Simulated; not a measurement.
# Pd/LiH/Pd: point defects in the barrier, part 3 of 6

Aim: how do point defects in the barrier change the conductance of Pd/LiH/Pd? Both electrodes are Pd fcc(001) sqrt2 x sqrt2; the barrier is LiH rock salt(001) sqrt2 x sqrt2 (non-polar). In the first transport cell, after relaxation, the nearest pair of electrode and barrier is Pd–Li at 2.82 Å, along the normal, at the lower face and Pd–Li at 2.82 Å, along the normal, at the upper one. The defect repeats every 4.0 Å in its plane, so the defects form a dense ordered sheet. All share a net of side 4.01 Å, which strains the lower electrode by +1.8 % and the barrier by +0.0 %, against typed lattice constants near PBE's. The first steps treat the bulk electrodes alone.

PBE DFT, plane waves, PAW files (the session's first sound run).

So far. Step 3 (Relaxing the interfaces, 32 atoms): The largest force component on a free atom ends at 0.016 eV/Å. The work functions of the outer faces are 5.07 and 5.07 eV.

**4. The open system: T(E), inserted clean, gap between the electrodes 11.59 Å**

This step: PBE DFT, plane waves, PAW files; ballistic transmission by layer matching between semi-infinite leads.

System of this step: Pd/LiH/Pd. The cell holds 60 atoms: 44 Pd, 8 H and 8 Li. Its edges and angles: a = 4.010 Å, b = 4.010 Å, c = 64.039 Å, α = 90.0°, β = 90.0°, γ = 90.0°. Regions: left electrode, 22 atoms (22 Pd); barrier, 16 atoms (8 H and 8 Li); right electrode, 22 atoms (22 Pd). Vacuum lies along c.

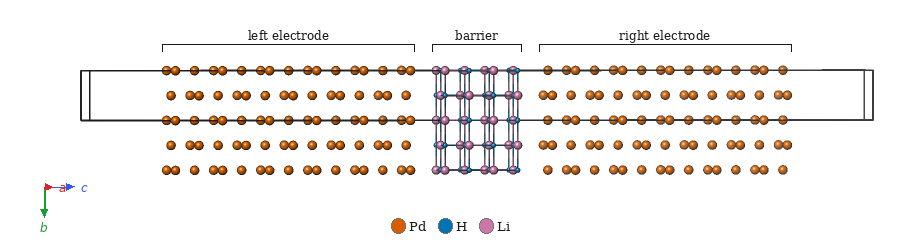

The cell of this step (palladium orange, hydrogen blue, lithium pink). 1×2×1 cells are drawn. Some periodic images of atoms are drawn too.

The relaxed core is set between ideal electrode layers (this cell holds 4 atomic planes between the electrodes; where that differs from the relaxed slab, whole periods were copied in or cut out without a new relaxation), which the solver continues as semi-infinite leads. A wide energy window on a coarse mesh (8×8) shows where the Fermi level lies against the barrier's bands; the projected density of states shows how far the metals' states reach in.

File input.yaml:

```yaml
crystal:
  lattice:
    - [4.01, 0.0, 0.0]
    - [0.0, 4.01, 0.0]
    - [0.0, 0.0, 64.0393590777]
  atoms:
    - { symbol: Pd, position: [0.0, 0.0, 0.1093077773] }
    - { symbol: Pd, position: [0.5, 0.5, 0.1093077773] }
    - { symbol: Pd, position: [0.5, 0.0, 0.1393669186] }
    - { symbol: Pd, position: [0.0, 0.5, 0.1393669186] }
    - { symbol: Pd, position: [0.0, 0.0, 0.16942606] }
    - { symbol: Pd, position: [0.5, 0.5, 0.16942606] }
    - { symbol: Pd, position: [0.5, 0.0, 0.1994852013] }
    - { symbol: Pd, position: [0.0, 0.5, 0.1994852013] }
    - { symbol: Pd, position: [0.0, 0.0, 0.2295443426] }
    - { symbol: Pd, position: [0.5, 0.5, 0.2295443426] }
    - { symbol: Pd, position: [0.5, 0.0, 0.259603484] }
    - { symbol: Pd, position: [0.0, 0.5, 0.259603484] }
    - { symbol: Pd, position: [0.0, 0.0, 0.2896626253] }
    - { symbol: Pd, position: [0.5, 0.5, 0.2896626253] }
    - { symbol: Pd, position: [0.5, 0.0, 0.3197217666] }
    - { symbol: Pd, position: [0.0, 0.5, 0.3197217666] }
    - { symbol: Pd, position: [0.0, 0.0, 0.349780908] }
    - { symbol: Pd, position: [0.5, 0.5, 0.349780908] }
    - { symbol: Pd, position: [0.5, 0.0, 0.3798400493] }
    - { symbol: Pd, position: [0.0, 0.5, 0.3798400493] }
    - { symbol: Pd, position: [0.0, 0.0, 0.4094740106] }
    - { symbol: Pd, position: [0.5, 0.5, 0.4094740106] }
    - { symbol: H, position: [0.5, 0.0, 0.4536142324] }
    - { symbol: H, position: [0.0, 0.5, 0.4536142324] }
    - { symbol: Li, position: [0.0, 0.0, 0.4535814506] }
    - { symbol: Li, position: [0.5, 0.5, 0.4535814506] }
    - { symbol: H, position: [0.0, 0.0, 0.4845625704] }
    - { symbol: H, position: [0.5, 0.5, 0.4845625704] }
    - { symbol: Li, position: [0.5, 0.0, 0.4843837535] }
    - { symbol: Li, position: [0.0, 0.5, 0.4843837535] }
    - { symbol: H, position: [0.5, 0.0, 0.5154375839] }
    - { symbol: H, position: [0.0, 0.5, 0.5154375839] }
    - { symbol: Li, position: [0.0, 0.0, 0.5156164065] }
    - { symbol: Li, position: [0.5, 0.5, 0.5156164065] }
    - { symbol: H, position: [0.0, 0.0, 0.5463859415] }
    - { symbol: H, position: [0.5, 0.5, 0.5463859415] }
    - { symbol: Li, position: [0.5, 0.0, 0.5464186324] }
    - { symbol: Li, position: [0.0, 0.5, 0.5464186324] }
    - { symbol: Pd, position: [0.5, 0.0, 0.5905259429] }
    - { symbol: Pd, position: [0.0, 0.5, 0.5905259429] }
    - { symbol: Pd, position: [0.0, 0.0, 0.6201599507] }
    - { symbol: Pd, position: [0.5, 0.5, 0.6201599507] }
    - { symbol: Pd, position: [0.5, 0.0, 0.650219092] }
    - { symbol: Pd, position: [0.0, 0.5, 0.650219092] }
    - { symbol: Pd, position: [0.0, 0.0, 0.6802782334] }
    - { symbol: Pd, position: [0.5, 0.5, 0.6802782334] }
    - { symbol: Pd, position: [0.5, 0.0, 0.7103373747] }
    - { symbol: Pd, position: [0.0, 0.5, 0.7103373747] }
    - { symbol: Pd, position: [0.0, 0.0, 0.740396516] }
    - { symbol: Pd, position: [0.5, 0.5, 0.740396516] }
    - { symbol: Pd, position: [0.5, 0.0, 0.7704556574] }
    - { symbol: Pd, position: [0.0, 0.5, 0.7704556574] }
    - { symbol: Pd, position: [0.0, 0.0, 0.8005147987] }
    - { symbol: Pd, position: [0.5, 0.5, 0.8005147987] }
    - { symbol: Pd, position: [0.5, 0.0, 0.83057394] }
    - { symbol: Pd, position: [0.0, 0.5, 0.83057394] }
    - { symbol: Pd, position: [0.0, 0.0, 0.8606330814] }
    - { symbol: Pd, position: [0.5, 0.5, 0.8606330814] }
    - { symbol: Pd, position: [0.5, 0.0, 0.8906922227] }
    - { symbol: Pd, position: [0.0, 0.5, 0.8906922227] }
kpoints:
  mp_grid: { grid: [8, 8, 1] }
scf:
  occupations: { method: fermi_dirac, width: 0.1 }
  max_iter: 150
hamiltonian:
  xc: pbe
output:
  transmission:
    kmesh: [8, 8]
    e_range: [-2.1, 2.1]
    de: 0.07
    leads: [[8, 10], [48, 50]]
  dos: { projected: true, e_range: [-6, 5], de: 0.05 }
  write_potential: true
  write_density: true
  volumetric_format: npy
```

Run with:

```
> dft run input.yaml --threads 8 --pin off --max-ram 40960MiB --backend cuda --events-out ev --progress --plain --runs-dir out --max-vram 78GiB
```

Numbers of over 12 decimals in the logs are rounded to 6 here.

What it wrote:

```text
Warning: the atoms were moved onto the symmetric positions of the space group found under crystal.symmetry.tolerance 1.0e-5 (fractional; no operation is sought that the atoms, as they stand in a round, miss by more than twice it, and no atom is moved by as much as it), and the run uses the moved positions. Before a round's move an operation carried an atom to 8.90e-6 Å from where it should land, the largest such dist [...]
[...]
Crystal: 60 atoms, lattice volume = 1029.759 Å³
Basis set: ecut = 420 eV, 20103 PW (Γ)
Bands: 495, of which v1, the nominal top of the filled ones, is band 412 counted from 1 (411 counted from 0)
Symmetry: 32 space group operations
[...]
k-points: 15 of 64
[...]
SCF 1 converged in 12 iterations: F = -308571.529732 eV  dr2 = 2.72e-8
[...]
SCF converged after 12 iterations
[...]
--- Transmission ---
  basis      : 137 plane waves across, 55 finite elements along
  points     : 15, standing for a mesh of 8 x 8
  on the GPU : 15 of these points
  energies   : 61 from -2.100000 to 2.100000 eV about the Fermi level, 0.070000 eV apart; the leads are filled to 0.000000 eV, and channels, transmission and decay are at 0.000000 eV
  crystal 0  : Pd2, at the sites [8, 10], period 1.9250 Å, over 19.25 Å; its Hamiltonian steps by up to 1.4 meV
    offset         : up to 0.0000 Å between an atom of the period and one for which it stands
    channels       : 3.015625e0 a spin
    conductance    : none, the energies end too early or step too widely for 300 K: set another output.transmission.e_range or a lower de, or, where they end at an eighth of basis.ecutwfc, a higher one
    slowest decay  : 0.0768 /Å at (0.5000, 0.2500)
[...]
channels       : 3.015625e0 a spin
[...]
slowest decay  : 0.0771 /Å at (0.5000, 0.2500)
  junction   : crystal 0 to crystal 1, 16.36 to 47.15 Å
    transmission   : 1.142038e-1 a spin
[...]
```

It took 23 s on 1 × NVIDIA GB200 with 8 threads of Arm Neoverse V2, shared host; peak memory 5.1 GiB; 2.3 min of CPU time.

Numbers from this step:

* free energy: -308571.5297 eV
* Fermi energy: 11.36 eV
* level to which the leads are filled: 0 eV from the Fermi level
* transmission at the Fermi level (a spin, zone mean): 0.1142
* channels of the lower lead: 3.016
* channels of the upper lead: 3.016
* potential step in the lower lead: 1.4 meV
* potential step in the upper lead: 1.4 meV

One spin. Table of transmission, zone mean by energy, zero at the Fermi level:

| energy (eV) | transmission, zone mean |
| --- | --- |
| -2.0300 | 0.424 |
| -1.7500 | 0.750 |
| -1.4700 | 0.455 |
| -1.4000 | 0.576 |
| -1.2600 | 0.539 |
| -0.9800 | 0.497 |
| -0.7700 | 0.381 |
| -0.4900 | 0.296 |
| -0.2800 | 0.239 |
| 0.0000 | 0.114 |
| 0.2800 | 0.0727 |
| 0.4900 | 0.0580 |
| 0.7700 | 0.0484 |
| 0.9800 | 0.0454 |
| 1.2600 | 0.0449 |
| 1.4700 | 0.0465 |
| 1.7500 | 0.0509 |
| 2.0300 | 0.0577 |

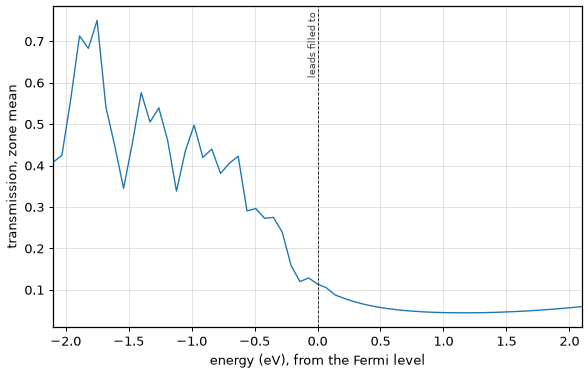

Transmission, zone mean against energy.

One spin. The open channels, zone mean by energy, zero at the Fermi level:

| energy (eV) | lower lead | upper lead |
| --- | --- | --- |
| -2.0300 | 3.62 | 3.62 |
| -1.7500 | 4.44 | 4.44 |
| -1.4700 | 4.66 | 4.53 |
| -1.2600 | 5.05 | 5.05 |
| -0.9800 | 4.5 | 4.38 |
| -0.7700 | 4.62 | 4.62 |
| -0.4900 | 4.25 | 4.25 |
| -0.2800 | 5.12 | 5.12 |
| 0.0000 | 3.02 | 3.02 |
| 0.2800 | 1.55 | 1.55 |
| 0.4900 | 1.27 | 1.27 |
| 0.7700 | 1.58 | 1.58 |
| 0.9800 | 1.58 | 1.58 |
| 1.2600 | 1.64 | 1.64 |
| 1.4700 | 1.77 | 1.77 |
| 1.7500 | 1.77 | 1.77 |
| 2.0300 | 1.70 | 1.70 |

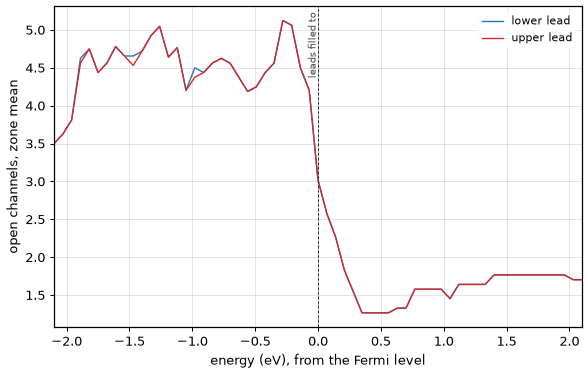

Open channels, zone mean, plotted against energy.

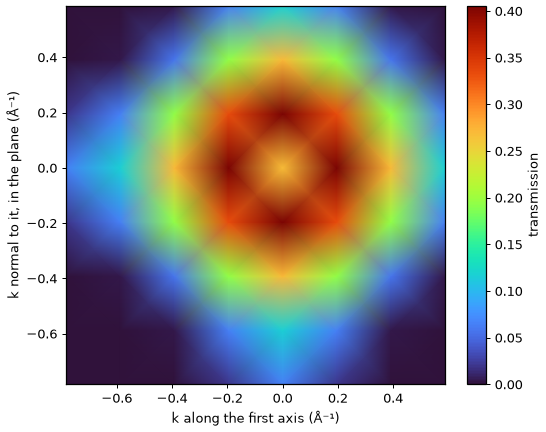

Transmission over k1 and k2. At 0.0000 eV from the Fermi level.

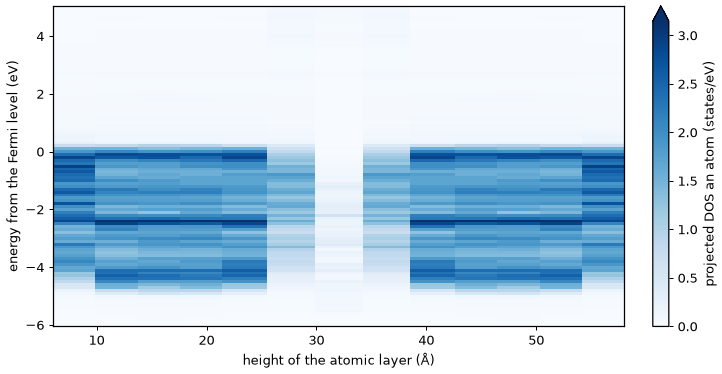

Projected DOS an atom over height of the atomic layer and energy from the Fermi level. Layers: Pd2 Pd2 Pd2 Pd2 Pd2 Pd2 Pd2 Pd2 Pd2 Pd2 Pd2 Li2H2 Li2H2 Li2H2 Li2H2 Pd2 Pd2 Pd2 Pd2 Pd2 Pd2 Pd2 Pd2 Pd2 Pd2 Pd2; projections on atoms miss part of the total, and the computed bands can run out at the top of the range; a column is the mean of 2 neighbouring layers, the last of those left over.

At the Fermi level the transmission is 0.11, as a zone mean for one spin on this coarse mesh. At the Fermi level the layers of this cell's barrier hold from 0.011 to 0.063 states an eV and atom. In the worse lead the potential repeats within 1.4 meV, which the program lets pass.

**5. Conductance, inserted clean, gap between the electrodes 11.59 Å**

The conductance needs T(E) within ten thermal energies of the Fermi level, on steps under 1.5 kT, and a finer mesh (16×16), since the current can rest on few wavevectors.

Changes to input.yaml since step 4:

```diff
@@ -75,9 +75,5 @@
   transmission:
-    kmesh: [8, 8]
-    e_range: [-2.1, 2.1]
-    de: 0.07
+    kmesh: [16, 16]
+    e_range: [-0.26, 0.27]
+    de: 0.0375
     leads: [[8, 10], [48, 50]]
-  dos: { projected: true, e_range: [-6, 5], de: 0.05 }
-  write_potential: true
-  write_density: true
-  volumetric_format: npy
```

What it wrote:

```text
[...]
Crystal: 60 atoms, lattice volume = 1029.759 Å³
Basis set: ecut = 420 eV, 20103 PW (Γ)
Bands: 495, of which v1, the nominal top of the filled ones, is band 412 counted from 1 (411 counted from 0)
Symmetry: 32 space group operations
[...]
k-points: 15 of 64
[...]
SCF 1 converged in 12 iterations: F = -308571.529732 eV  dr2 = 2.72e-8
[...]
SCF converged after 12 iterations
[...]
--- Transmission ---
  basis      : 137 plane waves across, 53 finite elements along
  points     : 45, standing for a mesh of 16 x 16
  on the GPU : 45 of these points
  filling    : by the input's occupations and mesh, since the crystals that have channels conduct as metals do. If one of these is a semiconductor, that mesh has misplaced its level
[...]
filled         : 36.6 meV over the level at which it is neutral
    channels       : 2.941406e0 a spin
    conductance    : 1.4846e15 S/m² at 300 K; may be off by some 0.0 % by where its bands' edges are placed, 5.2 % from the k-mesh, 13.3 % from the distance to neutral
    slowest decay  : 0.0128 /Å at (0.4375, 0.3750)
[...]
filled         : 35.6 meV over the level at which it is neutral
    channels       : 3.003906e0 a spin
[...]
slowest decay  : 0.0674 /Å at (0.5000, 0.4375)
  junction   : crystal 0 to crystal 1, 16.36 to 47.15 Å
    transmission   : 1.104727e-1 a spin
    conductance    : 5.5106e13 S/m² at 300 K (5.5298e13 on every other point, 5.5654e13 on every other energy)
    error estimate : 1.0 % from the energy spacing and 9.0 % from band edges of the leads and from resonances (wavevectors taken as independent; lower de), 2.9 % from the k-mesh, 1.4 % from the steps of its leads' Hamiltonians or their offsets (lay more layers), 7.5 % from the distance to neutral
    resistance     : 1.7479e-2 Ω µm² beyond half of each lead's own
```

Wall time 55 s (1 × NVIDIA GB200 with 8 threads); peak memory 1.9 GiB.

Numbers from this step:

| Quantity | Value |
| --- | --- |
| transmission at the Fermi level (a spin, zone mean) | 0.1105 |
| channels of the lower lead | 2.941 |
| channels of the upper lead | 3.004 |
| ballistic conductance of the lower lead | 1.48e15 S/m² |
| ballistic conductance of the upper lead | 1.49e15 S/m² |
| junction conductance | 5.51e13 S/m² |
| error estimates by source, in the log's order | 1, 9, 2.9, 1.4, 7.5 % |
| resistance-area product beyond the leads | 0.01748 Ω um² |

One spin. Table of transmission, zone mean by energy, zero at the Fermi level:

| energy (eV) | transmission, zone mean |
| --- | --- |
| -0.260 | 0.196 |
| -0.223 | 0.172 |
| -0.185 | 0.159 |
| -0.147 | 0.156 |
| -0.110 | 0.142 |
| -0.072 | 0.131 |
| -0.035 | 0.119 |
| 0.003 | 0.111 |
| 0.040 | 0.106 |
| 0.077 | 0.101 |
| 0.115 | 0.0917 |
| 0.152 | 0.0872 |
| 0.190 | 0.0825 |
| 0.228 | 0.0780 |
| 0.265 | 0.0742 |

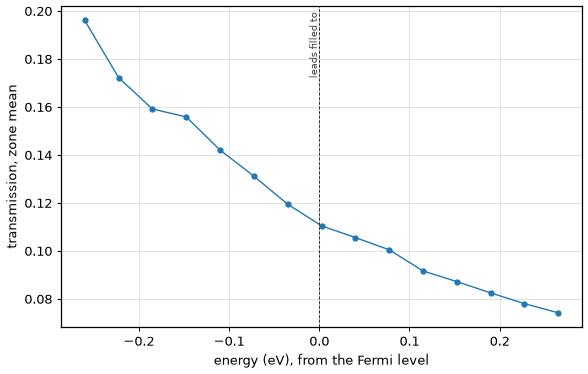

Transmission, zone mean against energy.

One spin. Open channels, zone mean against energy, zero at the Fermi level:

| energy (eV) | lower lead | upper lead |
| --- | --- | --- |
| -0.260 | 5.02 | 5.02 |
| -0.223 | 4.95 | 4.95 |
| -0.185 | 5.02 | 5.03 |
| -0.147 | 4.88 | 4.84 |
| -0.110 | 4.72 | 4.69 |
| -0.072 | 3.94 | 3.91 |
| -0.035 | 3.58 | 3.58 |
| 0.003 | 2.94 | 3.00 |
| 0.040 | 2.60 | 2.60 |
| 0.077 | 2.46 | 2.46 |
| 0.115 | 2.25 | 2.25 |
| 0.152 | 2.21 | 2.21 |
| 0.190 | 2.04 | 2.07 |
| 0.228 | 1.85 | 1.85 |
| 0.265 | 1.65 | 1.65 |

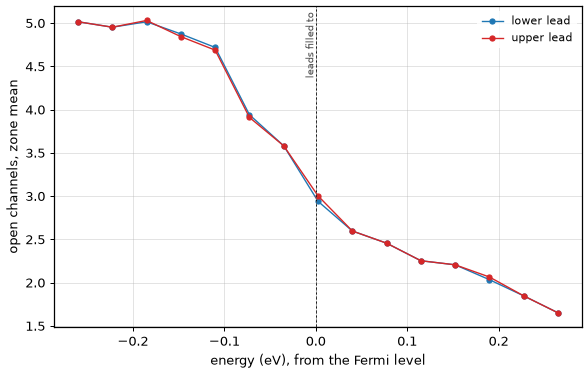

Open channels, zone mean, plotted against energy.

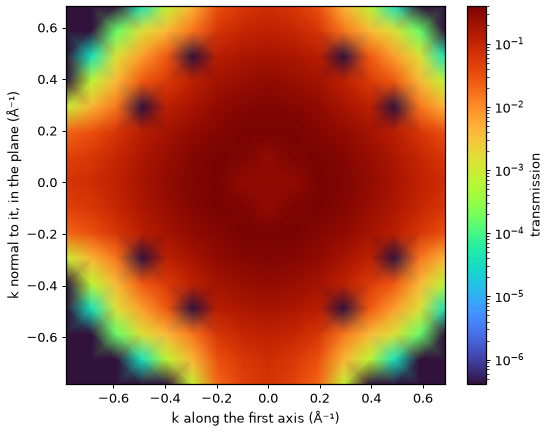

Transmission over k1 and k2. At 0.0025 eV from the Fermi level; zeros and values more than six decades under the largest are shown at that floor.

G = 5.5e13 S/m² (1/G = 0.0181 Ω µm²). The largest error estimate is 9 %. In the worse lead the potential repeats within 1.4 meV, which the program lets pass. By hand, Landauer's formula with T at one energy: G = (e²/h) ΣT / A = 3.874e-5 S × 0.221 / 16.08 Å² = 5.3e13 S/m², with T summed over both spins. The printed value averages T over the Fermi window and is 1.0 times this.

(Part 3 of 6 ends here.)

[Logs are printed without paths, hosts, clocks, repeated set-up lines and the standing remarks that a program may print on its own settings, such as how far it seeks lower states.]

[Hosts, paths, dates, database ids (printed as entryN), source tags and the programs' standing remarks are cut or masked in the printed files.]
